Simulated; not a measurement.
A series of calculations on SiN2H7Cl

Part 1: Relaxation

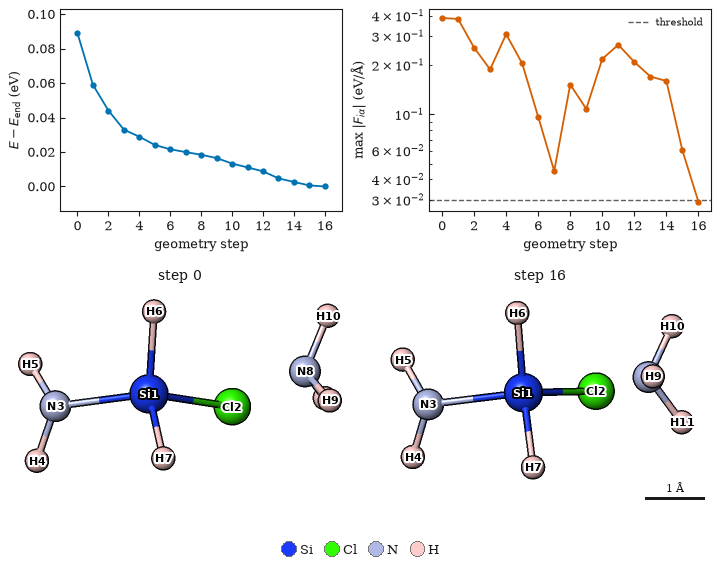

First and last geometry of a relaxation of SiN$_{2}$H$_{7}$Cl, with the history of the run. A ball-and-stick model, seen at a tilt.

The run was meant to prepare an end point of a later path (reaction) calculation, from a guessed geometry; whether the relaxed structure still is that end point isn't judged here.

Computed with RKS LDA/def2-SVP.

Input file:
```yaml
crystal:
  periodic: [false, false, false]
  atoms:
    - { symbol: Si, position_ang: [0.344732, 0.022618, -0.047287] }
    - { symbol: Cl, position_ang: [0.504847, -0.082762, 2.067321] }
    - { symbol: "N", position_ang: [1.889435, 0.026083, -0.799054] }
    - { symbol: H, position_ang: [2.451189, -0.831035, -0.798762] }
    - { symbol: H, position_ang: [2.484864, 0.857925, -0.738577] }
    - { symbol: H, position_ang: [-0.284285, 1.338037, -0.378512] }
    - { symbol: H, position_ang: [-0.340244, -1.22838, -0.496188] }
    - { symbol: "N", position_ang: [-2.499533, -0.005134, 0.94768] }
    - { symbol: H, position_ang: [-3.275071, -0.645649, 0.728042] }
    - { symbol: H, position_ang: [-2.916656, 0.904015, 1.189864] }
    - { symbol: H, position_ang: [-2.038279, -0.355718, 1.815474] }
basis:
  gaussian: { orbitals: def2-SVP }
hamiltonian:
  xc: lda
relax:
  f_tol: 0.03
  max_steps: 50
```

Command:
```bash
dft run input.yaml --threads 2 --pin off --max-ram 3072MiB --backend cpu --events-out ev --progress --plain --runs-dir out
```

Did the run converge, and what did it change?

It converged. The atom that moves furthest after the best rigid fit is H9 (0.76 Å). By element the largest moves are H 0.76 Å, N 0.39 Å, Si 0.28 Å, Cl 0.28 Å. Among the contacts that change: Si1–N8 3.013 → 2.361 Å, Si1–N3 1.718 → 1.737 Å, N8–H11 1.043 → 1.031 Å, Si1–Cl2 2.123 → 2.133 Å. Among the angles between lasting bonds that change: N3–Si1–H6 106.2° → 99.8°, H6–Si1–H7 118.5° → 124.8°, Cl2–Si1–N3 111.6° → 106.7°. Over 16 geometry steps the energy falls by 0.089 eV. The largest force component goes from 0.39 to 0.029 eV/Å. Cost: 21 s on 2 threads of Arm Neoverse V1, with other jobs on the host, peak memory 0.13 GiB.

Limits of the set-up: the start holds two separate molecules, 2.6 Å apart at their closest, whose relative position is a soft coordinate and is computed without a dispersion correction.

Part 2: Relaxation

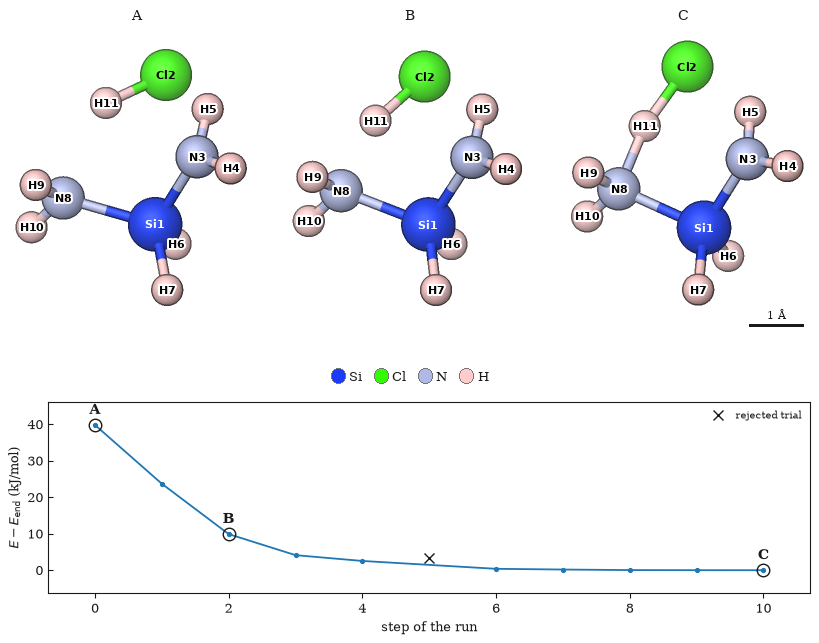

Frames of a relaxation of SiN2H7Cl, marked on the history of the run. Style: ball-and-stick. Shown at a tilt.

The run was meant to prepare an end point of a later path (reaction) calculation, from a guessed geometry; whether the relaxed structure still is that end point isn't judged here.

These are results of an electronic-structure code, RKS LDA/def2-SVP, not measurements. Set-up: no spin polarisation; force threshold 0.03 eV/Å; at most 50 steps.

Describe the path.

Answer. The atom that moves furthest after the best rigid fit is Cl2 (0.56 Å). By element the largest moves are Cl 0.56 Å, H 0.54 Å, N 0.31 Å, Si 0.10 Å. Among the contacts that change: N8–H11 2.239 → 1.412 Å, Cl2–H11 1.348 → 1.477 Å, Si1–N3 1.712 → 1.700 Å, N3–H5 1.027 → 1.038 Å. Bond angles that change, for instance: N3–Si1–H7 103.8° → 108.7°, Si1–N3–H5 119.4° → 114.7°, N3–Si1–N8 106.5° → 102.7°. The energy falls by 39.8 kJ/mol in 9 accepted moves (10 points after the start). Largest force component: 0.89 eV/Å at the start, 0.016 eV/Å at the end. The line search rejected the trial step at point 5 of the run, counted from 0. The run took 14 s on 2 threads of Arm Neoverse V1 (shared host), peak memory 0.13 GiB. From step 0 to 2: H11 moves most (0.38 Å), energy −29.9 kJ/mol. From step 2 to 10: Cl2 moves most (0.34 Å), energy −9.91 kJ/mol.

Limits of the set-up: the start holds two separate molecules, 2.2 Å apart at their closest, whose relative position is a soft coordinate and is computed without a dispersion correction.

Part 3: Path

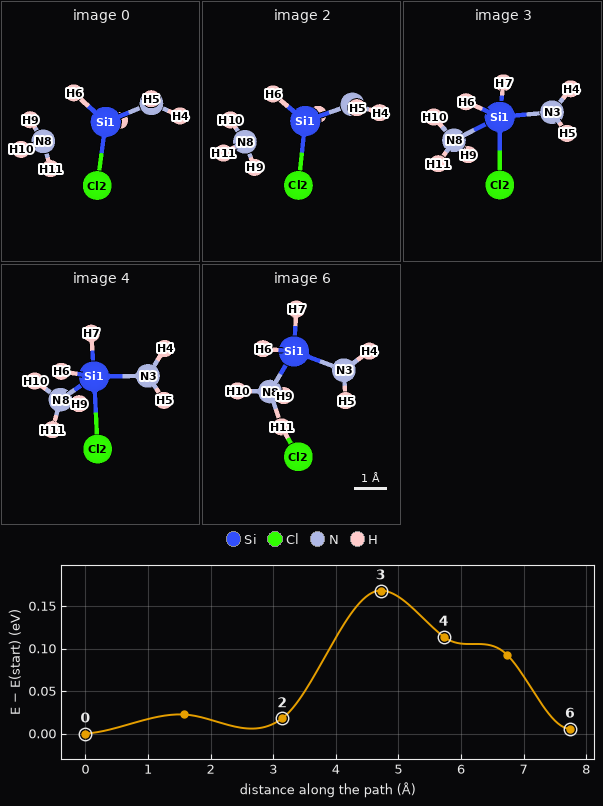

A search for the minimum-energy path of SiN2H7Cl, made up at the start of SiNH4Cl and NH3 by the nudged elastic band. Images are numbered from 0 (start) to 6 (end). The picture is a ball-and-stick view, seen at a tilt.

Theory: RKS LDA/def2-SVP. Set-up: 5 movable images; climbing image; force threshold 0.05 eV/Å; iteration limit 60; starting path through a guess of the saddle point.

What happens along the path, and what is the barrier?

Answer. Forward barrier 0.168 eV, backward barrier 0.163 eV, with image 3 at the top; the reaction energy is +0.006 eV. Breaking: Si1–Cl2 (2.13 → 2.22 at the top → 3.42 Å). Forming: Cl2–H11 (2.80 → 2.45 at the top → 1.48 Å), Si1–N8 (2.36 → 2.08 at the top → 1.79 Å). The band converged in 31 iterations, with a climbing image at the top.

The run took 2.8 min on 2 threads of Arm Neoverse V1 (shared host), peak memory 0.13 GiB.
